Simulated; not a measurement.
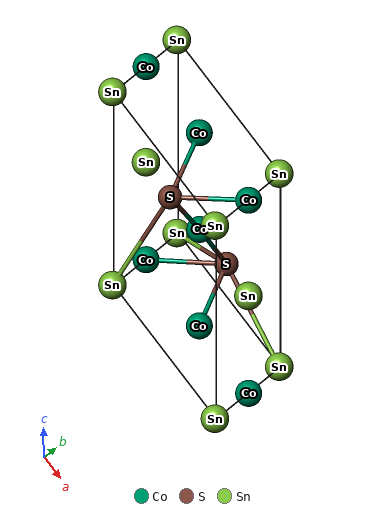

This ball-and-stick model is shown slightly off an axis. The wireframe shows the cell (the run's own, in a reduced setting).

```
CELL_PARAMETERS angstrom
-2.67155 -4.63554 -0.00718
-0.00048 3.08386 -4.37467
5.38271 -0.02287 -0.01558
ATOMIC_POSITIONS crystal
Co 0.99946 0.50544 0.99601
Co 0.51489 0.51074 0.00877
Co 0.52436 0.50064 0.51747
S 0.44067 0.17479 0.71420
S 0.56125 0.85830 0.26755
Sn 0.00093 0.49975 0.50328
Sn 0.99378 0.99023 0.99953
```

Level of theory and settings: unnamed code, DFT, PAW plane waves, r2SCAN, a cutoff energy of 500 eV, k-points about 0.36 Å⁻¹ apart, Gaussian smearing of 0.22 eV, collinear spins.

**What does the calculation find for the magnetism?**

In the lowest state found: ferromagnetic (within this cell). Site moments: 3 Co +0.4 to +0.5 μB. The net spin moment of the whole cell is 1.0 μB, including what lies between the atoms and on sites without an arrow.

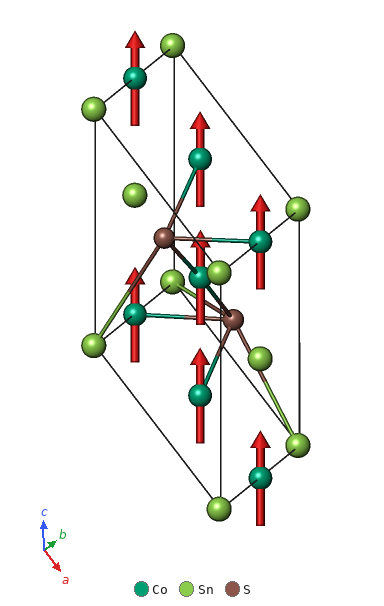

Arrows are the site magnetic moments above 0.25 μB (those induced on non-metal atoms are left out); longer means larger, and red and blue are up and down (without spin-orbit coupling the axis itself is arbitrary).

The geometry is that of a known structure type with the cell strained and the atoms shaken on purpose, without relaxation. A calculation with the program used it as input.

The run behind this (7 atoms in its input) took 81 s of wall time on one thread (processor not recorded). The program was a development build.
